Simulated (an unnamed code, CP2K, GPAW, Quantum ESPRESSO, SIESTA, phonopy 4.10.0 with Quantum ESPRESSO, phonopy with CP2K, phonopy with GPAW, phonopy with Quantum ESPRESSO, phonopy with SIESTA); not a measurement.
# K3HO (Pm-3m): frozen phonons in the unit cell

Wanted: relaxed cell and Γ modes of K3HO (Pm-3m), from more than one program.

Method: DFT LDA, plane waves, GBRV ultrasoft pseudopotentials (first level), in Quantum ESPRESSO 7.5.

The structure was built from a prototype and need not be the compound's stable phase.

### 1. The starting structure

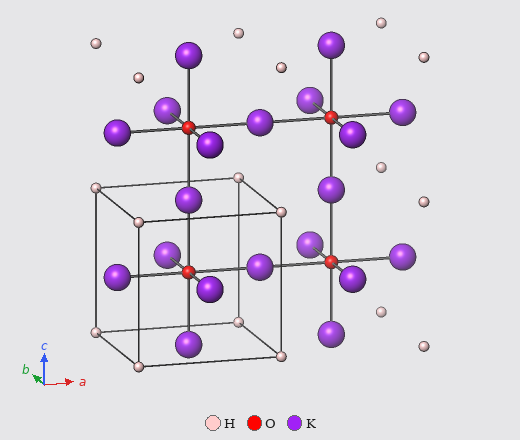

Start, viewed slightly off an axis; hydrogen pink, oxygen red, potassium purple. 2×1×2 cells are drawn. Some periodic images of atoms are drawn too.

### 2. A probe with smearing

A cheap run with smearing and empty bands tells whether the crystal has a gap, which sets the smearing width and the k meshes later on.

This step: DFT LDA, scalar-relativistic, plane waves, PAW; PAW set soft_1 (unnamed code).

Contents of input.yaml:

```yaml
crystal:
  lattice:
    - [5.282, 0.0, 0.0]
    - [0.0, 5.282, 0.0]
    - [0.0, 0.0, 5.282]
  atoms:
    - { symbol: H, position: [0.0, 0.0, 0.0] }
    - { symbol: O, position: [0.5, 0.5, 0.5] }
    - { symbol: K, position: [0.5, 0.5, 0.0] }
    - { symbol: K, position: [0.5, 0.0, 0.5] }
    - { symbol: K, position: [0.0, 0.5, 0.5] }
kpoints:
  mp_grid: { grid: [4, 4, 4] }
hamiltonian:
  xc: lda
  pseudopotentials: { kind: paw, paw: { folder: soft_1 }, xc_functional: pbe }
scf:
  occupations: { method: gaussian, width: 0.1 }
output:
  forces: true
  stress: true
  eigenvalues: true
```

Launch:

```
$ dft run input.yaml --threads 2 --pin off --max-ram 5120MiB --backend cpu --events-out ev --progress --plain --runs-dir out
```

Numbers of over 12 decimals in the logs are rounded to 6 here.

What it wrote:

```text
Engine: dft, aarch64-unknown-linux-gnu
Pseudopotentials: kind: paw
Pseudopotential: H, paw, valence charge 1, recommended cutoff 420 eV (normal), soft_1/H.paw
Pseudopotential: O, paw, valence charge 6, recommended cutoff 420 eV (normal), soft_1/O.paw
Pseudopotential: K, paw, valence charge 9, recommended cutoff 420 eV (normal), soft_1/K.paw
Functional definition: SPW92
  exchange = slater_x
  correlation = pw_c
Crystal: 5 atoms, lattice volume = 147.365 Å³
Basis set: ecut = 420 eV, 2897 PW (Γ)
Bands: 22, of which v1, the nominal top of the filled ones, is band 17 counted from 1 (16 counted from 0)
Symmetry: 48 space group operations
Space group: Pm-3m (ITA 221), of the structure as read, at distance tolerance 5.3e-5 Å
k-points: 10 of 64
Non-local potential: H, projectors of the file, l = 0: 2, l = 1: 1
Non-local potential: O, projectors of the file, l = 0: 2, l = 1: 2, l = 2: 1
[...]
Σ components = -5060.279517   (vs F -5060.279517, Δ=0.00e0)
--- Forces (eV/Å), atoms counted from 1 ---
  atom   1  H     -0.00000000     0.00000000    -0.00000000
  atom   2  O      0.00000000    -0.00000000    -0.00000000
  atom   3  K      0.00000000     0.00000000    -0.00000000
  atom   4  K      0.00000000    -0.00000000     0.00000000
  atom   5  K      0.00000000     0.00000000    -0.00000000
  max |Σ_I F_I| component: 6.80e-29 eV/Å
--- Stress (GPa, compression-positive) ---
       -2.669162       0.000000       0.000000
        0.000000      -2.669162       0.000000
       -0.000000       0.000000      -2.669162
  P = ⅓ Tr σ = -2.6692 GPa (-26.692 kbar)
--- Band table (eV; the first three rows and the last of 10) ---
  k-point 0: bands = [... 13 lower, 0.2961, 2.1433, 2.1433, 2.1433, 5.0929, 5.6537, 5.6537, 6.9515]
  k-point 1: bands = [... 13 lower, 0.4791, 1.8292, 2.1034, 2.1034, 4.3938, 5.7478, 6.0596, 6.6723]
  k-point 2: bands = [... 13 lower, 0.6687, 1.6003, 2.0647, 2.0647, 3.6844, 6.1968, 6.5008, 6.5008]
  k-point 9: bands = [... 13 lower, 1.0341, 1.2322, 1.2322, 1.2322, 5.6895, 5.6895, 5.6895, 6.6176]
[key lines of the parts left out:]
SCF converged after 10 iterations
Free energy (F): -5060.279517 eV
Fermi energy:    2.913834 eV
```

The job ended after 0.93 s (2 threads of Arm Neoverse V2, shared host; peak memory 0.32 GiB).

Worked out from the results:

| Quantity | Value |
| --- | --- |
| pressure | -2.669 GPa |
| gap on the k-mesh | 1.541 eV |
| volume per atom | 29.47 Å³ |

A gap of 1.5 eV opens on this mesh, so the crystal is taken as an insulator; the start stands at -2.7 GPa.

### 3. The level's own cell, Quantum ESPRESSO LDA

A level has its own equilibrium cell, which is sought here; levels that aren't relaxed below take the first one's cell. Plane waves with GBRV ultrasoft potentials: the basis doesn't move with the atoms and converges with the cutoff.

This step: DFT LDA, plane waves, GBRV ultrasoft pseudopotentials (Quantum ESPRESSO 7.5).

Contents of relax.py:

```python
import os
import numpy as np
from ase.io import read, write
from ase.calculators.espresso import Espresso, EspressoProfile
from ase.constraints import FixSymmetry
from ase.optimize import BFGS
from ase.filters import FrechetCellFilter

def calculator(label):
    return Espresso(profile=EspressoProfile(command='mpirun -n 2 pw.x -nk 2', pseudo_dir=os.path.abspath('pseudo')), directory=label,
                    pseudopotentials={'H': 'H.upf', 'O': 'O.upf', 'K': 'K.upf'}, kpts=(4, 4, 4),
                    input_data=dict(ecutwfc=61.0, ecutrho=366.0, occupations='smearing', smearing='gaussian', degauss=0.002, conv_thr=1e-10,
                                    mixing_beta=0.7, electron_maxstep=200, tprnfor=True, tstress=True))

atoms = read('POSCAR')
atoms.set_constraint(FixSymmetry(atoms, symprec=1e-3))
atoms.calc = calculator('relax')
opt = BFGS(FrechetCellFilter(atoms), trajectory='relax.traj')
if not opt.run(fmax=0.002, steps=80):
    raise RuntimeError('relaxation not converged')
print('cell', atoms.cell.cellpar().round(4), 'volume per atom', round(atoms.get_volume() / len(atoms), 4))
```

Contents of POSCAR:

```
H  O  K 
 1.0000000000000000
     5.2820000000000000    0.0000000000000000    0.0000000000000000
     0.0000000000000000    5.2820000000000000    0.0000000000000000
     0.0000000000000000    0.0000000000000000    5.2820000000000000
 H   O   K  
   1   1   3
Direct
  0.0000000000000000  0.0000000000000000  0.0000000000000000
  0.5000000000000000  0.5000000000000000  0.5000000000000000
  0.5000000000000000  0.5000000000000000  0.0000000000000000
  0.5000000000000000  0.0000000000000000  0.5000000000000000
  0.0000000000000000  0.5000000000000000  0.5000000000000000
```

Launch:

```
$ python relax.py
```

What it wrote:

```text
[clock times left out]
Step          Energy          fmax
BFGS:    0    -2781.226746        0.508393
BFGS:    1    -2781.237289        0.497211
BFGS:    2    -2781.421353        0.137070
BFGS:    3    -2781.429296        0.030158
BFGS:    4    -2781.430678        0.001174
cell [ 5.0047  5.0047  5.0047 90.     90.     90.    ] volume per atom 25.0703
```

Relaxation path:

| step | energy less that of the first step (eV) | volume (Å³) |
| --- | --- | --- |
| 1 | 0.0000 | 147.37 |
| 2 | -0.0105 | 146.72 |
| 3 | -0.1946 | 130.13 |
| 4 | -0.2025 | 124.32 |
| 5 | -0.2039 | 125.35 |

| conventional cell, symmetrised | before | after | change |
| --- | --- | --- | --- |
| a (Å) | 5.282 | 5.005 | -5.3 % |
| b (Å) | 5.282 | 5.005 | -5.3 % |
| c (Å) | 5.282 | 5.005 | -5.3 % |
| volume (Å³/atom) | 29.47 | 25.07 | -14.9 % |

Final coordinates:

```cif
data_structure
_symmetry_space_group_name_H-M 'P 1'
_symmetry_Int_Tables_number 1
_cell_length_a 5.0047
_cell_length_b 5.0047
_cell_length_c 5.0047
_cell_angle_alpha 90.000
_cell_angle_beta 90.000
_cell_angle_gamma 90.000
_cell_volume 125.35
loop_
_atom_site_label
_atom_site_type_symbol
_atom_site_fract_x
_atom_site_fract_y
_atom_site_fract_z
_atom_site_occupancy
H1 H 0.00000 0.00000 0.00000 1
O2 O 0.50000 0.50000 0.50000 1
K3 K 0.50000 0.50000 0.00000 1
K4 K 0.50000 0.00000 0.50000 1
K5 K 0.00000 0.50000 0.50000 1
```

Numbers from this step:

* volume per atom: 25.07 Å³

The cutoff is raised for this step, since the stress converges more slowly than the forces and a low one would shrink the cell.

### 4. Forces on displaced atoms, Quantum ESPRESSO LDA (own cell)

At the zone centre all cells move alike, so single atoms of the unit cell are moved, by 0.02 Å along the few directions that symmetry leaves unlike.

Contents of forces.py:

```python
import os
import numpy as np
from ase.io import read, write
from ase.calculators.espresso import Espresso, EspressoProfile
from glob import glob

def calculator(label):
    return Espresso(profile=EspressoProfile(command='mpirun -n 2 pw.x -nk 2', pseudo_dir=os.path.abspath('pseudo')), directory=label,
                    pseudopotentials={'H': 'H.upf', 'O': 'O.upf', 'K': 'K.upf'}, kpts=(4, 4, 4),
                    input_data=dict(ecutwfc=45.0, ecutrho=270.0, occupations='smearing', smearing='gaussian', degauss=0.002, conv_thr=1e-10,
                                    mixing_beta=0.7, electron_maxstep=200, tprnfor=True, tstress=False))

forces = []
for name in sorted(glob('POSCAR-*')):
    atoms = read(name, format='vasp')
    atoms.calc = calculator(name.replace('POSCAR', 'disp'))
    forces.append(atoms.get_forces())
    print(name, 'energy', round(atoms.get_potential_energy(), 6), 'eV  largest force', round(float(abs(forces[-1]).max()), 5), 'eV/A', flush=True)
np.save('forces.npy', np.array(forces))
```

Contents of POSCAR:

```
H  O  K 
 1.0000000000000000
     5.0046809000000012    0.0000000000000000    0.0000000000000000
     0.0000000000000000    5.0046809000000012    0.0000000000000000
     0.0000000000000000    0.0000000000000000    5.0046809000000012
 H   O   K  
   1   1   3
Direct
  0.0000000000000000  0.0000000000000000  0.0000000000000000
  0.5000000000000000  0.5000000000000000  0.5000000000000000
  0.5000000000000000  0.5000000000000000  0.0000000000000000
  0.5000000000000000  0.0000000000000000  0.5000000000000000
  0.0000000000000000  0.5000000000000000  0.5000000000000000
```

Contents of displace.py:

```python
import phonopy
from phonopy.interface.calculator import read_crystal_structure, write_supercells_with_displacements

cell, info = read_crystal_structure('POSCAR', interface_mode='vasp')
ph = phonopy.Phonopy(cell, supercell_matrix=[1, 1, 1], primitive_matrix='P')
ph.generate_displacements(distance=0.02)
write_supercells_with_displacements('vasp', ph.supercell, ph.supercells_with_displacements)
ph.save('phonopy_disp.yaml')
print(len(ph.supercells_with_displacements), 'displaced supercells of', len(ph.supercell), 'atoms')
```

Launch:

```
$ python displace.py
$ python forces.py
```

What it wrote:

```text
POSCAR-001 energy -2781.397887 eV  largest force 0.00712 eV/A
POSCAR-002 energy -2781.397177 eV  largest force 0.0682 eV/A
POSCAR-003 energy -2781.397308 eV  largest force 0.07581 eV/A
```

The largest force components lie between 0.0071 and 0.076 eV/Å. The forces are taken at 45 Ry, well under the cutoff of the relaxation, so they carry a larger basis error.

### 5. Force constants by phonopy, Quantum ESPRESSO LDA (own cell)

Forces over shifts give the constants, symmetry fills in the rest, and the drift of the forces is removed so that the acoustic modes vanish at Γ.

Contents of phonons.py:

```python
import numpy as np
import phonopy

ph = phonopy.load('phonopy_disp.yaml', produce_fc=False, is_nac=False)
f = np.load('forces.npy')
ph.forces = f - f.mean(axis=1, keepdims=True)
ph.produce_force_constants()
ph.symmetrize_force_constants()
ph.run_qpoints([[0, 0, 0]])
print('THz', np.round(ph.qpoints.frequencies[0], 3))
ph.set_irreps([0, 0, 0], degeneracy_tolerance=0.05)
ph.show_irreps()
```

Launch:

```
$ python phonons.py
```

What it wrote:

```text
THz [-4.993 -4.993 -4.993 -1.024 -1.024 -1.024 -0.     0.     0.     6.12
  6.12   6.12   8.779  8.779  8.779]

-------------------------------
  Irreducible representations
-------------------------------
q-point: [0. 0. 0.]
Point group: m-3m
Point group at q-point: m-3m

Original rotation matrices:

     1         2         3         4         5         6
 --------  --------  --------  --------  --------  --------
  1  0  0  -1  0  0   0 -1  0   0  1  0  -1  0  0   1  0  0
  0  1  0   0 -1  0   1  0  0  -1  0  0   0 -1  0   0  1  0
  0  0  1   0  0 -1   0  0  1   0  0 -1   0  0  1   0  0 -1

     7         8         9        10        11        12
 --------  --------  --------  --------  --------  --------
  0  1  0   0 -1  0   1  0  0  -1  0  0   0 -1  0   0  1  0
 -1  0  0   1  0  0   0 -1  0   0  1  0  -1  0  0   1  0  0
  0  0  1   0  0 -1   0  0 -1   0  0  1   0  0 -1   0  0  1

    13        14        15        16        17        18
 --------  --------  --------  --------  --------  --------
 -1  0  0   1  0  0   0  1  0   0 -1  0   0  0  1   0  0 -1
  0  1  0   0 -1  0   1  0  0  -1  0  0   1  0  0  -1  0  0
  0  0 -1   0  0  1   0  0 -1   0  0  1   0  1  0   0 -1  0

    19        20        21        22        23        24
 --------  --------  --------  --------  --------  --------
  0  0  1   0  0 -1   0  0  1   0  0 -1   0  0  1   0  0 -1
  0 -1  0   0  1  0  -1  0  0   1  0  0   0  1  0   0 -1  0
  1  0  0  -1  0  0   0 -1  0   0  1  0  -1  0  0   1  0  0

    25        26        27        28        29        30
 --------  --------  --------  --------  --------  --------
  0  0 -1   0  0  1   0  0 -1   0  0  1   0  0 -1   0  0  1
  1  0  0  -1  0  0   0 -1  0   0  1  0  -1  0  0   1  0  0
  0 -1  0   0  1  0  -1  0  0   1  0  0   0  1  0   0 -1  0

    31        32        33        34        35        36
 --------  --------  --------  --------  --------  --------
  0  0 -1   0  0  1   0  1  0   0 -1  0   1  0  0  -1  0  0
[...]
37        38        39        40        41        42
 --------  --------  --------  --------  --------  --------
[...]
43        44        45        46        47        48
 --------  --------  --------  --------  --------  --------
[...]
Transformation matrix:

 1.000  0.000  0.000
 0.000  1.000  0.000
 0.000  0.000  1.000

Rotation matrices after transformation matrix:

     E         i        C4        S4       C4^2       sgh
 --------  --------  --------  --------  --------  --------
[...]
C4        S4       C4^2       sgh       C2        sgd
 --------  --------  --------  --------  --------  --------
[...]
C4^2       sgh       C2        sgd       C3        S6
 --------  --------  --------  --------  --------  --------
[...]
C2        sgd       C3        S6        C4        S4
 --------  --------  --------  --------  --------  --------
[...]
C3        S6        C2        sgd       C3        S6
 --------  --------  --------  --------  --------  --------
[...]
C4        S4        C3        S6        C4        S4
 --------  --------  --------  --------  --------  --------
[...]
0  1  0   0 -1  0   0  0  1   0  0 -1   0  0  1   0  0 -1
  1  0  0  -1  0  0   1  0  0  -1  0  0   0 -1  0   0  1  0

    C3        S6        C2        sgd       C3        S6
 --------  --------  --------  --------  --------  --------
  0 -1  0   0  1  0  -1  0  0   1  0  0   0 -1  0   0  1  0
  0  0  1   0  0 -1   0  0  1   0  0 -1   0  0 -1   0  0  1
 -1  0  0   1  0  0   0  1  0   0 -1  0   1  0  0  -1  0  0

    C2        sgd       C3        S6        C4        S4
 --------  --------  --------  --------  --------  --------
 -1  0  0   1  0  0   0  1  0   0 -1  0   1  0  0  -1  0  0
  0  0 -1   0  0  1   0  0 -1   0  0  1   0  0 -1   0  0  1
  0 -1  0   0  1  0  -1  0  0   1  0  0   0  1  0   0 -1  0

Character table:

  1 (  -4.993): T1u
    ( 3,   0.0) ( 3, 180.0) ( 1,   0.0) ( 1, 180.0) ( 1, 180.0) ( 1,   0.0)
    ( 1,   0.0) ( 1, 180.0) ( 1, 180.0) ( 1,   0.0) ( 1, 180.0) ( 1,   0.0)
    ( 1, 180.0) ( 1,   0.0) ( 1, 180.0) ( 1,   0.0) ( 0,   0.0) ( 0,   0.0)
    ( 1, 180.0) ( 1,   0.0) ( 0,   0.0) ( 0,   0.0) ( 1,   0.0) ( 1, 180.0)
    ( 0,   0.0) ( 0,   0.0) ( 1, 180.0) ( 1,   0.0) ( 0,   0.0) ( 0,   0.0)
    ( 1,   0.0) ( 1, 180.0) ( 0,   0.0) ( 0,   0.0) ( 1,   0.0) ( 1, 180.0)
    ( 0,   0.0) ( 0,   0.0) ( 1, 180.0) ( 1,   0.0) ( 0,   0.0) ( 0,   0.0)
    ( 1, 180.0) ( 1,   0.0) ( 0,   0.0) ( 0,   0.0) ( 1,   0.0) ( 1, 180.0)

  4 (  -1.024): T2u
    ( 3,   0.0) ( 3, 180.0) ( 1, 180.0) ( 1,   0.0) ( 1, 180.0) ( 1,   0.0)
    ( 1, 180.0) ( 1,   0.0) ( 1, 180.0) ( 1,   0.0) ( 1,   0.0) ( 1, 180.0)
    ( 1, 180.0) ( 1,   0.0) ( 1,   0.0) ( 1, 180.0) ( 0,   0.0) ( 0,   0.0)
    ( 1,   0.0) ( 1, 180.0) ( 0,   0.0) ( 0,   0.0) ( 1, 180.0) ( 1,   0.0)
    ( 0,   0.0) ( 0,   0.0) ( 1,   0.0) ( 1, 180.0) ( 0,   0.0) ( 0,   0.0)
    ( 1, 180.0) ( 1,   0.0) ( 0,   0.0) ( 0,   0.0) ( 1, 180.0) ( 1,   0.0)
    ( 0,   0.0) ( 0,   0.0) ( 1,   0.0) ( 1, 180.0) ( 0,   0.0) ( 0,   0.0)
    ( 1,   0.0) ( 1, 180.0) ( 0,   0.0) ( 0,   0.0) ( 1, 180.0) ( 1,   0.0)

  7 (  -0.000): T1u
[...]
10 (   6.120): T1u
[...]
13 (   8.779): T1u
    ( 3,   0.0) ( 3, 180.0) ( 1,   0.0) ( 1, 180.0) ( 1, 180.0) ( 1,   0.0)
    ( 1,   0.0) ( 1, 180.0) ( 1, 180.0) ( 1,   0.0) ( 1, 180.0) ( 1,   0.0)
    ( 1, 180.0) ( 1,   0.0) ( 1, 180.0) ( 1,   0.0) ( 0,   0.0) ( 0,   0.0)
    ( 1, 180.0) ( 1,   0.0) ( 0,   0.0) ( 0,   0.0) ( 1,   0.0) ( 1, 180.0)
    ( 0,   0.0) ( 0,   0.0) ( 1, 180.0) ( 1,   0.0) ( 0,   0.0) ( 0,   0.0)
    ( 1,   0.0) ( 1, 180.0) ( 0,   0.0) ( 0,   0.0) ( 1,   0.0) ( 1, 180.0)
    ( 0,   0.0) ( 0,   0.0) ( 1, 180.0) ( 1,   0.0) ( 0,   0.0) ( 0,   0.0)
    ( 1, 180.0) ( 1,   0.0) ( 0,   0.0) ( 0,   0.0) ( 1,   0.0) ( 1, 180.0)
```

Worked out from the results:

* highest optical zone-centre mode (no LO-TO term): 292.9 cm⁻¹
* lowest optical zone-centre mode: -166.6 cm⁻¹

No LO-TO term; unit eigenvectors of the mass-weighted matrix. The modes at Γ (shares of kinetic energy by element, %) (negative means imaginary):

| mode | frequency (cm⁻¹) | symmetry | H % | O % | K % |
| --- | --- | --- | --- | --- | --- |
| 1 | -166.6 | T1u | 59 | 12 | 30 |
| 2 | -166.6 | T1u | 59 | 12 | 30 |
| 3 | -166.6 | T1u | 59 | 12 | 30 |
| 4 | -34.2 | T2u | 0 | 0 | 100 |
| 5 | -34.2 | T2u | 0 | 0 | 100 |
| 6 | -34.2 | T2u | 0 | 0 | 100 |
| 7 | 0.0 | T1u | 1 | 12 | 87 |
| 8 | 0.0 | T1u | 1 | 12 | 87 |
| 9 | 0.0 | T1u | 1 | 12 | 87 |
| 10 | 204.1 | T1u | 39 | 10 | 51 |
| 11 | 204.1 | T1u | 39 | 10 | 51 |
| 12 | 204.1 | T1u | 39 | 10 | 51 |
| 13 | 292.9 | T1u | 1 | 66 | 32 |
| 14 | 292.9 | T1u | 1 | 66 | 32 |
| 15 | 292.9 | T1u | 1 | 66 | 32 |

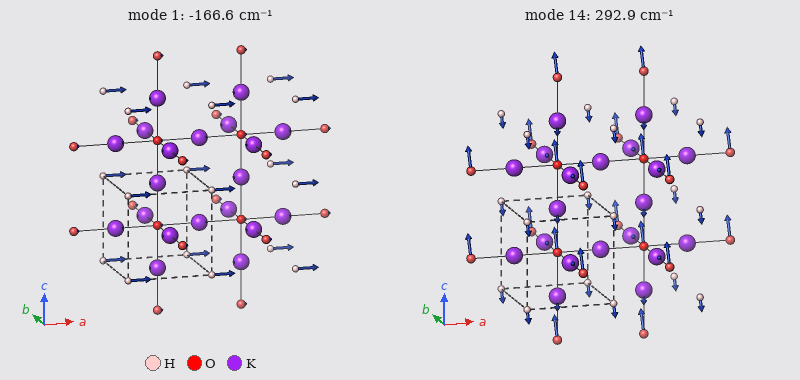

Displacement patterns of modes 1 and 14 at Γ; arrows are exaggerated. 2×1×2 cells are drawn. Some periodic images of atoms are drawn too.

The lowest optical mode at Γ is imaginary, 167i cm⁻¹.

### 6. Displaced cells, GPAW LDA

Plane waves don't move with the atoms and converge with the cutoff; the PAW setups add fixed atomic parts.

This step: DFT LDA, scalar-relativistic, plane waves, GPAW PAW setups (GPAW 26.7.0).

Contents of forces.py:

```python
import os
import numpy as np
from ase.io import read, write
from gpaw import GPAW, PW, FermiDirac
from glob import glob
from ase.parallel import parprint, world

def calculator(label):
    return GPAW(mode=PW(650), xc='LDA', kpts={'size': (6, 6, 6), 'gamma': True}, occupations=FermiDirac(0.01),
                convergence={'forces': 1e-4, 'density': 1e-7}, maxiter=200, txt=label + '.txt')

forces = []
for name in sorted(glob('POSCAR-*')):
    atoms = read(name, format='vasp')
    atoms.calc = calculator(name.replace('POSCAR', 'disp'))
    forces.append(atoms.get_forces())
    parprint(name, 'energy', round(atoms.get_potential_energy(), 6), 'eV  largest force', round(float(abs(forces[-1]).max()), 5), 'eV/A', flush=True)
if world.rank == 0:
    np.save('forces.npy', np.array(forces))
```

POSCAR is that of step 4.

displace.py is that of step 4.

Launch:

```
$ python displace.py
$ mpirun -n 2 gpaw python forces.py
```

What it wrote:

```text
POSCAR-001 energy -16.922595 eV  largest force 0.00707 eV/A
POSCAR-002 energy -16.921907 eV  largest force 0.06886 eV/A
POSCAR-003 energy -16.922038 eV  largest force 0.07656 eV/A
```

Numbers from this step:

```
net force left over, by displaced cell : 0, 3.40e-4, 0 eV/Å
```

The largest force components lie between 0.0071 and 0.077 eV/Å.

(Part 1 of 3 ends here.)

[Host names and launcher messages were left out of these logs when they were recorded.]

[Logs are printed without paths, hosts, clocks, repeated set-up lines and the standing remarks that a program may print on its own settings, such as how far it seeks lower states.]

[Hosts, paths, dates, database ids (printed as entryN), source tags and the programs' standing remarks are cut or masked in the printed files.]
